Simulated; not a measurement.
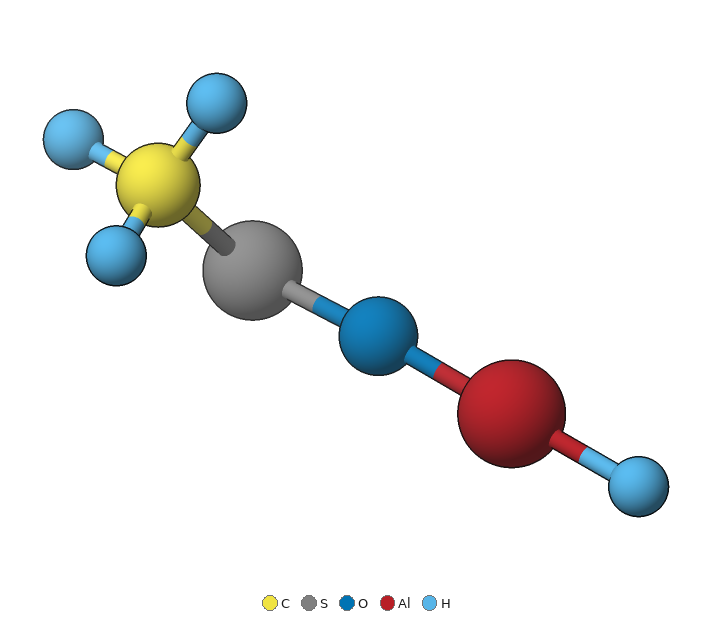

State: charge +1, singlet. Computed geometry: PBE0-D4/def2-TZVP optimisation. No frequency run is at hand to confirm it as a minimum. Properties computed with RKS PBE0-D4/def2-TZVP.

Question: Estimate the dispersion correction.

Answer: −12.1 kJ/mol.

The PBE0-D4/def2-TZVP run behind this (8 atoms in its input) took 41 s on 2 threads of Arm Neoverse V1. The host was shared with other jobs. The program was a development build.
